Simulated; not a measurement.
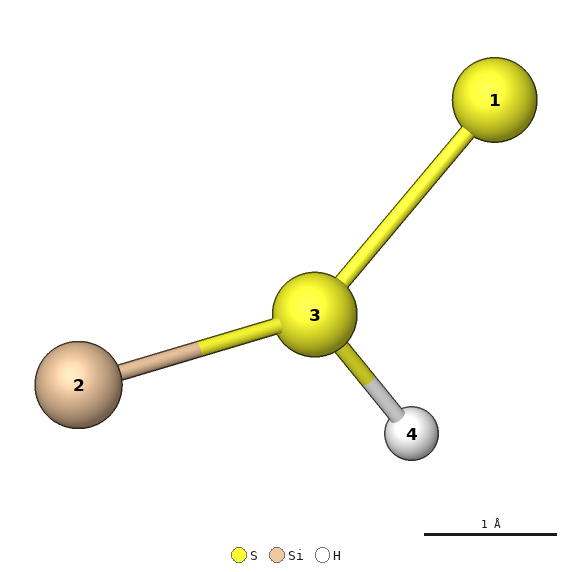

Orthographic view with a scale bar. State: charge −1, singlet. Computed geometry: PBE-D4/def2-SVPD optimisation. No frequency run is at hand to confirm it as a minimum.

Give an XYZ file in the frame of the picture: x to the right, y up, z towards the viewer, origin at the mean of the atomic positions.

```xyz
4
HS2Si
S    1.30   1.59  -0.21
Si  -1.88  -0.59   0.89
S   -0.08  -0.05   0.03
H    0.66  -0.96  -0.71
```

Timing: the calculation behind this (4 atoms in its input) took 6.5 s of wall time on 2 threads of Arm Neoverse V1. The host was shared with other jobs. The program was a development build.
